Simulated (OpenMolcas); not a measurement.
# A workflow on NOF (SMILES O=NF)

We compute a single-point energy (UHF/STO-3G), then a single-point energy (CASSCF(4,4)/STO-3G), then the energy (CASPT2(4,4)/STO-3G), then the energy (SC-NEVPT2(4,4)/STO-3G), then a single-point energy (MRCI(4,4)/STO-3G) of NOF. 

The results are computed with OpenMolcas 26.06.

2 further runs of the same task are left out: 2 that didn't finish.

## (1) The structure to begin with

NOF has 3 atoms, charge 0, and is taken as a singlet. As SMILES, `O=NF`. The N2–F3 distance was set to 1.854 Å, away from the relaxed value. At this shape a bond of the SMILES string is far longer than usual.

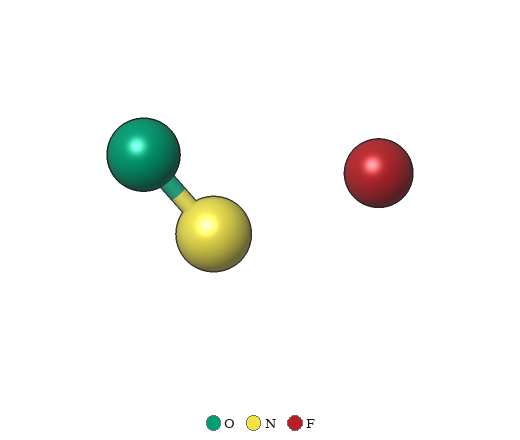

The structure, seen from a chosen angle (oxygen teal, nitrogen yellow, fluorine red).

## (2) A single-point energy at UHF/STO-3G (run 1)

step1.input

```
&gateway
  baslib=$CurrDir
  basisset
  O.STO-3G....
  O1 1.159939 0.062419 0.645896 angstrom
  End of Basis
  basisset
  N.STO-3G....
  N2 0.440519 -0.663091 0.171066 angstrom
  End of Basis
  basisset
  F.STO-3G....
  F3 -1.017290 0.239580 -0.534650 angstrom
  End of Basis

&seward

&scf
  uhf
  scramble=0.25
  prorbitals=1 1
```

The basis set STO-3G is read from a file made from the Basis Set Exchange's data (not shown).

Run with:

```sh
$ export MOLCAS_MEM=1860
$ pymolcas step1.input > step1.log
```

Output:

```text
--- Start Module: gateway ---
[...]
--- Stop Module: gateway /rc=_RC_ALL_IS_WELL_ ---
--- Start Module: seward ---
[...]
      Basis functions           15
--- Stop Module: seward /rc=_RC_ALL_IS_WELL_ ---
--- Start Module: scf ---
[...]
       Convergence after  52 Iterations
[...]
::    Total SCF energy                               -225.4999790202
[...]
      Total spin, S                                     0.6015943842
[...]
      Total electronic charge=   24.000000
      Total            charge=   -0.000000
[...]
      Dipole Moment (debye):
      Origin of the operator (angstrom)=    0.1101   -0.0762    0.0524
                   X=  3.2303E-01               Y=  1.1808E-01               Z=  1.9075E-01           Total=  3.9329E-01
      Quadrupole Moment (debye*angstrom):
[...]
--- Stop Module: scf /rc=_RC_ALL_IS_WELL_ ---
[...]
```

Wall time 2.5 s (1 thread of Arm Neoverse V1, shared host); peak memory 0.37 GiB.

## (3) The energy at CASSCF(4,4)/STO-3G (run 2)

step2.input

```
&GATEWAY
  BasLib = $CurrDir
  BasisSet
  O.STO-3G....
  O1 1.159939 0.062419 0.645896 angstrom
  End of Basis
  BasisSet
  N.STO-3G....
  N2 0.440519 -0.663091 0.171066 angstrom
  End of Basis
  BasisSet
  F.STO-3G....
  F3 -1.017290 0.239580 -0.534650 angstrom
  End of Basis

&SEWARD

&RASSCF
  FileOrb = $CurrDir/step1.UnaOrb
  Spin = 1
  Nactel = 4 0 0
  Inactive = 10
  Ras2 = 4
  OrbListing = Nothing
  OrbAppear = Compact
```

The basis set STO-3G is read from a file made from the Basis Set Exchange's data (not shown).

Run with:

```sh
$ export MOLCAS_MEM=1860
$ pymolcas step2.input > step2.log
```

Output:

```text
--- Start Module: gateway ---
[...]
--- Stop Module: gateway /rc=_RC_ALL_IS_WELL_ ---
--- Start Module: seward ---
[...]
      Basis functions           15
--- Stop Module: seward /rc=_RC_ALL_IS_WELL_ ---
--- Start Module: rasscf ---
[...]
      Number of active orbitals                  4
[...]
      Spin quantum number                      0.0
[...]
      Active orbitals                            4
[...]
      Number of CSFs                            20
[...]
      Number of root(s) required                 1
[...]
      Convergence after 14 iterations
[...]
      printout of CI-coefficients larger than  0.05 for root  1
      energy=    -225.575124
      conf/sym  1111     Coeff  Weight
             1  2200  -0.88034 0.77501
             6  2020   0.41458 0.17187
            14  0202   0.20619 0.04251
            20  0022  -0.09595 0.00921
      Natural orbitals and occupation numbers for root  1
      sym 1:   1.895166   1.636390   0.363595   0.104849
      ************************************************************************************************************************
      *                                                    Final results                                                     *
[...]
::    RASSCF root number  1 Total energy:   -225.57512383
[...]
      Total electronic charge=   24.000000
      Total            charge=   -0.000000
[...]
      Dipole Moment (debye):
      Origin of the operator (angstrom)=    0.1101   -0.0762    0.0524
                   X=  4.5729E-01               Y=  2.1233E-01               Z=  2.7492E-01           Total=  5.7426E-01
      Quadrupole Moment (debye*angstrom):
[...]
--- Stop Module: rasscf /rc=_RC_ALL_IS_WELL_ ---
[...]
```

Wall time 1.7 s (1 thread of Arm Neoverse V1, shared host); peak memory 0.37 GiB.

## (4) The energy at CASPT2(4,4)/STO-3G (run 3)

step3.input

```
* FNO CASPT2

&GATEWAY
  BasLib
  $CurrDir
  BasisSet
  O.STO-3G....
  O1 1.159939 0.062419 0.645896 angstrom
  End of Basis
  BasisSet
  N.STO-3G....
  N2 0.440519 -0.663091 0.171066 angstrom
  End of Basis
  BasisSet
  F.STO-3G....
  F3 -1.017290 0.239580 -0.534650 angstrom
  End of Basis

&SEWARD

&RASSCF
  FileOrb
  $CurrDir/step2.RasOrb
  Spin
  1
  Nactel
  4 0 0
  Inactive
  10
  Ras2
  4
  OrbListing
  Nothing
  OrbAppear
  Compact

&CASPT2
  Imaginary
  0.1
  Frozen
  3
```

The basis set STO-3G is read from a file made from the Basis Set Exchange's data (not shown).

Run with:

```sh
$ export MOLCAS_MEM=1860
$ pymolcas step3.input > step3.log
```

Output:

```text
--- Start Module: gateway ---

                                              &GATEWAY

                       available to each process: 1.9 GB of memory, 1 thread

 Basis Set     1 Label: O.STO-3G....
 Basis set is read from library:.
 basistype.tbl is not found

 Basis Set     2 Label: N.STO-3G....
 Basis set is read from library:.
 basistype.tbl is not found

 Basis Set     3 Label: F.STO-3G....
 Basis set is read from library:.
 basistype.tbl is not found

++    Symmetry information:
      ---------------------

                    Character Table for C1

                             E
                    a        1  x, y, xy, Rz, z, xz, Ry, yz, Rx, I
--

++    Basis set information:
      ----------------------

      Basis set label: O.STO-3G.........

      Electronic valence basis set:
      ------------------
      Associated Effective Charge   8.000000 au
      Associated Actual Charge      8.000000 au
      Nuclear Model: Point charge

      Shell  nPrim  nBasis  Cartesian Spherical Contaminant
         s       6       2        X
[... 108 lines left out ...]
      Nuclear repulsion energy =   59.62645675
[... 77 lines left out ...]
      Convergence after  4 iterations
[... 10 lines left out ...]
      printout of CI-coefficients larger than  0.05 for root  1
[... 1 line left out ...]
      conf/sym  1111     Coeff  Weight
[... 9 lines left out ...]
      *                                                    Final results                                                     *
[... 6 lines left out ...]
      RASSCF energy for state  1                   -225.57512383
[... 12 lines left out ...]
::    RASSCF root number  1 Total energy:   -225.57512383
[... 29 lines left out ...]
      Dipole Moment (debye):
[... 13 lines left out ...]
      Spin density orbitals for root   1 are written to the SPDORB.1 file
[... 52 lines left out ...]
      Imaginary shift                            0.10
[... 3 lines left out ...]
--------------------------------------------------------------------------------
 Estimated memory requirements:
  POLY3 :                   250840
  RHS:                      253264
  SIGMA :                   251792
  PRPCTL:                        0
 Available workspace:    232490254

++ CASPT2 computation for group   1

********************************************************************************
 Multi-State initialization phase begins for group   1
--------------------------------------------------------------------------------
********************************************************************************
 Compute H0 matrices for state    1
--------------------------------------------------------------------------------
--------------------------------------------------------------------------------
 H0 matrices have been computed.

********************************************************************************
  CASPT2 EQUATION SOLUTION
--------------------------------------------------------------------------------
 Invalid disk address                    -8
 I/O error in DaFile_checkarg
 Unit =                    45

--- Stop Module: caspt2 /rc=-6 ---

.########################.
.# Non-zero return code #.
.########################.

    Timing: Wall=1.39 User=1.03 System=0.34
```

Run time: 1.6 s. Hardware: 1 thread of Arm Neoverse V1, shared host; peak memory 0.37 GiB.

The run ended with an error.

## (5) The energy at SC-NEVPT2(4,4)/STO-3G (run 4)

step4.input

```
* FNO NEVPT2
>>> EXPORT MOLCAS_PRINT=2

&GATEWAY
 BasLib
 $CurrDir
 BasisSet
 O.STO-3G....
 O1 1.159939 0.062419 0.645896 angstrom
 End of Basis
 BasisSet
 N.STO-3G....
 N2 0.440519 -0.663091 0.171066 angstrom
 End of Basis
 BasisSet
 F.STO-3G....
 F3 -1.017290 0.239580 -0.534650 angstrom
 End of Basis

&SEWARD

&RASSCF
 FileOrb
 $CurrDir/step2.RasOrb
 Spin
 1
 Nactel
 4 0 0
 Inactive
 10
 Ras2
 4
 OrbListing
 Nothing
 OrbAppear
 Compact

&CASPT2
 SC-NEVPT2
 Frozen
 3
```

The basis set STO-3G is read from a file made from the Basis Set Exchange's data (not shown).

Run with:

```sh
$ export MOLCAS_MEM=1860
$ pymolcas step4.input > step4.log
```

Output:

```text
--- Start Module: gateway ---
[...]
--- Stop Module: gateway /rc=_RC_ALL_IS_WELL_ ---
[...]
      Basis functions           15
[...]
--- Start Module: rasscf ---
[...]
      Number of active orbitals                  4
[...]
      Spin quantum number                      0.0
[...]
      Active orbitals                            4
[...]
      Number of CSFs                            20
[...]
      Number of root(s) required                 1
[...]
      Convergence after  4 iterations
[...]
      printout of CI-coefficients larger than  0.05 for root  1
      energy=    -225.575124
      conf/sym  1111     Coeff  Weight
             1  2200  -0.88034 0.77501
             6  2020   0.41458 0.17187
            14  0202   0.20619 0.04251
            20  0022  -0.09595 0.00921
      Natural orbitals and occupation numbers for root  1
      sym 1:   1.895166   1.636390   0.363595   0.104849
      ************************************************************************************************************************
      *                                                    Final results                                                     *
[...]
::    RASSCF root number  1 Total energy:   -225.57512383
[...]
      Total electronic charge=   24.000000
      Total            charge=   -0.000000
[...]
      Dipole Moment (debye):
      Origin of the operator (angstrom)=    0.1101   -0.0762    0.0524
                   X=  4.5727E-01               Y=  2.1233E-01               Z=  2.7491E-01           Total=  5.7425E-01
      Quadrupole Moment (debye*angstrom):
[...]
--- Stop Module: rasscf /rc=_RC_ALL_IS_WELL_ ---
--- Start Module: caspt2 ---
[...]
 ###    WARNING: User changed nr of frozen orbitals.                         ###
 ###############################################################################
[...]
      E2 (Variational):          -0.0631735683
[...]
      E2 (Variational):          -0.0628416165
      Total energy:            -225.6379654506
[...]
      Reference weight:           0.97428
[...]
::    SC-NEVPT2 Root  1     Total energy:   -225.63796545
[...]
--- Stop Module: caspt2 /rc=_RC_ALL_IS_WELL_ ---
[...]
```

Wall time 1.6 s (1 thread of Arm Neoverse V1, shared host); peak memory 0.37 GiB.

## (6) The energy at MRCI(4,4)/STO-3G (run 5)

step5.inp

```
&GATEWAY
 BasLib=$CurrDir
 BasisSet
 O.STO-3G....
 O1 1.159939 0.062419 0.645896 angstrom
 End of Basis
 BasisSet
 N.STO-3G....
 N2 0.440519 -0.663091 0.171066 angstrom
 End of Basis
 BasisSet
 F.STO-3G....
 F3 -1.017290 0.239580 -0.534650 angstrom
 End of Basis

&SEWARD

&RASSCF
 FileOrb=$CurrDir/step2.RasOrb
 Spin=1
 Nactel=4 0 0
 Inactive=10
 Ras2=4
 OrbListing=Nothing
 OrbAppear=Compact

&MOTRA
 LumOrb
 Frozen=3

&GUGA
 Electrons=18
 Spin=1
 Inactive=7
 Active=4
 CIAll=1

&MRCI
 SDCI
```

The basis set STO-3G is read from a file made from the Basis Set Exchange's data (not shown).

Run with:

```sh
$ export MOLCAS_MEM=1860
$ pymolcas step5.inp > step5.log
```

Output:

```text
--- Start Module: gateway ---
[...]
--- Stop Module: gateway /rc=_RC_ALL_IS_WELL_ ---
[...]
      Basis functions           15
[...]
      Number of active orbitals                  4
[...]
      Spin quantum number                      0.0
[...]
      Active orbitals                            4
[...]
      Number of CSFs                            20
[...]
      Number of root(s) required                 1
[...]
      Convergence after  4 iterations
[...]
      printout of CI-coefficients larger than  0.05 for root  1
      energy=    -225.575124
      conf/sym  1111     Coeff  Weight
             1  2200  -0.88034 0.77501
             6  2020   0.41458 0.17187
            14  0202   0.20619 0.04251
            20  0022  -0.09595 0.00921
      Natural orbitals and occupation numbers for root  1
      sym 1:   1.895166   1.636390   0.363595   0.104849
      ************************************************************************************************************************
      *                                                    Final results                                                     *
[...]
::    RASSCF root number  1 Total energy:   -225.57512383
[...]
      Dipole Moment (debye):
      Origin of the operator (angstrom)=    0.1101   -0.0762    0.0524
                   X=  4.5727E-01               Y=  2.1233E-01               Z=  2.7491E-01           Total=  5.7425E-01
      Quadrupole Moment (debye*angstrom):
[...]
      *** WARNING: Default frozen orbitals is overwritten by user input.
      *** Default values:   3
[...]
--- Start Module: guga ---
[...]
--- Stop Module: guga /rc=_RC_ALL_IS_WELL_ ---
--- Start Module: mrci ---
[...]
       (But an ACPF correction will be computed)
       USE THE DEFAULT ACPF G-VALUE GFAC=  0.11111111111111110
[...]
                      CI ENERGY:  -225.65453972
[...]
                ACPF CORRECTION:    -0.00511861
[...]
      Total electronic charge=   24.000000
      Total            charge=   -0.000000
[...]
     ACPF CORRECTION:     -0.00511861
[...]
  CI State   1     Total energy:   -225.65453972     QDav:     -0.00580520     QACPF:     -0.00511861
[...]
--- Stop Module: mrci /rc=_RC_ALL_IS_WELL_ ---
[...]
```

It took 3.3 s on 1 thread of Arm Neoverse V1, shared host; peak memory 0.37 GiB.

## (7) What came out

```
                                                    quantity                value
                             run 1, UHF/STO-3G: total energy        -225.49998 Eh
                            run 1, UHF/STO-3G: dipole moment               0.39 D
                              run 1, UHF/STO-3G: HOMO energy             -8.89 eV
                              run 1, UHF/STO-3G: LUMO energy              6.32 eV
                            run 1, UHF/STO-3G: HOMO–LUMO gap             15.20 eV
                                     run 1, UHF/STO-3G: ⟨S²⟩                0.964
                     run 2, CASSCF(4,4)/STO-3G: total energy        -225.57512 Eh
   run 2, CASSCF(4,4)/STO-3G: dipole moment (CASSCF density)               0.57 D
                  run 4, SC-NEVPT2(4,4)/STO-3G: total energy        -225.63797 Eh
run 4, SC-NEVPT2(4,4)/STO-3G: dipole moment (CASSCF density)               0.57 D
                       run 5, MRCI(4,4)/STO-3G: total energy        -225.65454 Eh
     run 5, MRCI(4,4)/STO-3G: dipole moment (CASSCF density)               0.57 D
                                   run 3, CASPT2(4,4)/STO-3G  no result (crashed)
```

**Reading.** ⟨S²⟩ (run 1, UHF/STO-3G) is 0.96 where a pure singlet has 0.00: the reference is spin-contaminated. Mulliken charges (run 1, UHF/STO-3G) run from -0.06 on O1 to +0.08 on N2; they depend strongly on the basis. Mulliken charges (run 2, CASSCF(4,4)/STO-3G) run from -0.04 on F3 to +0.07 on N2. 1 of the 5 runs did not end normally.
